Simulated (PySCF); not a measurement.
# H2NO (SMILES N[O]) at USVWN5/STO-3G

What is the vertical ionisation energy of H2NO at USVWN5/STO-3G? 

The calculation is run with PySCF 2.14.0.

12 further runs of the same task are left out: 3 that didn't finish, 9 set aside as unsound or not needed.

## Step 1: The structure to begin with

H2NO has 4 atoms, charge 0, and is taken as a doublet. As SMILES, `N[O]`. The shape is that of a GFN2-xTB optimisation.

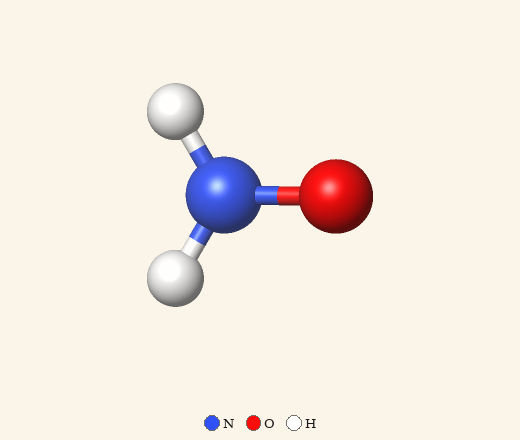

The structure, seen from a chosen angle (nitrogen blue, oxygen red, hydrogen white).

## Step 2: A single-point energy at USVWN5/STO-3G

input.py reads:

```python
from pyscf import gto, dft

mol = gto.M(
    atom='N -0.015110 0.041110 -0.107550; O 0.804330 0.357230 0.819800; H -0.968410 0.390510 -0.050090; H 0.179190 -0.788850 -0.662160',
    spin=1,
    verbose=3,
    max_memory=1860,
    basis='sto-3g',
)

myscf = dft.UKS(mol, xc='svwn')
myscf.grids.level = 5
myscf.conv_tol = 1e-10
myscf.kernel()
if not myscf.converged:
    myscf = myscf.newton().run(myscf.mo_coeff, myscf.mo_occ)

energy = myscf.e_tot
print('E(%s) = %.9f' % ('SVWN5', energy))
```

Started as:

```console
$ OMP_NUM_THREADS=1 python input.py
```

Standard output:

```text
converged SCF energy = -128.280421473934  <S^2> = 0.75049456  2S+1 = 2.0004945
E(SVWN5) = -128.280421474
```

It took 1.8 s on 1 thread of Arm Neoverse V1, shared host; peak memory 0.13 GiB.

## Step 3: The singlet cation

calc.py reads:

```python
from pyscf import gto, dft

mol = gto.Mole()
mol.atom = 'N -0.015110 0.041110 -0.107550; O 0.804330 0.357230 0.819800; H -0.968410 0.390510 -0.050090; H 0.179190 -0.788850 -0.662160'
mol.basis = 'sto-3g'
mol.spin = 0
mol.verbose = 3
mol.max_memory = 1860
mol.charge = 1
mol.build()

mf = dft.RKS(mol)
mf.xc = 'svwn'
mf.grids.level = 5
mf.conv_tol = 1e-10
mf.kernel()
if not mf.converged:
    mf = mf.newton().run(mf.mo_coeff, mf.mo_occ)

e_tot = mf.e_tot
print('Final energy', e_tot)
```

Started as:

```console
$ OMP_NUM_THREADS=1 python calc.py
```

Standard output:

```text
converged SCF energy = -128.025433725341
Final energy -128.02543372534106
```

Run time: 1.6 s. Hardware: 1 thread of Arm Neoverse V1, shared host; peak memory 0.13 GiB.

## Step 4: What came out

At USVWN5/STO-3G:

| quantity | value |
| --- | --- |
| doublet H2NO: total energy | -128.28042 Eh |
| doublet H2NO: dipole moment | 2.19 D |
| doublet H2NO: HOMO energy (highest over α and β) | -0.38 eV |
| doublet H2NO: LUMO energy (lowest over α and β) | 1.41 eV |
| doublet H2NO: ⟨S²⟩ | 0.750 |
| singlet cation: total energy | -128.02543 Eh |
| singlet cation: HOMO energy | -14.33 eV |
| singlet cation: LUMO energy | -13.43 eV |
| singlet cation: HOMO–LUMO gap | 0.89 eV |
| vertical ionisation energy (to the singlet cation) | 6.939 eV |

What this shows: The vertical ionisation energy comes to 6.94 eV (669 kJ/mol). Only the singlet of the ionised species was computed; a triplet could lie lower. In a minimal basis such a difference can be off by several eV, whatever the method. Mulliken charges (doublet H2NO) run from -0.27 on N1 to +0.21 on H3.
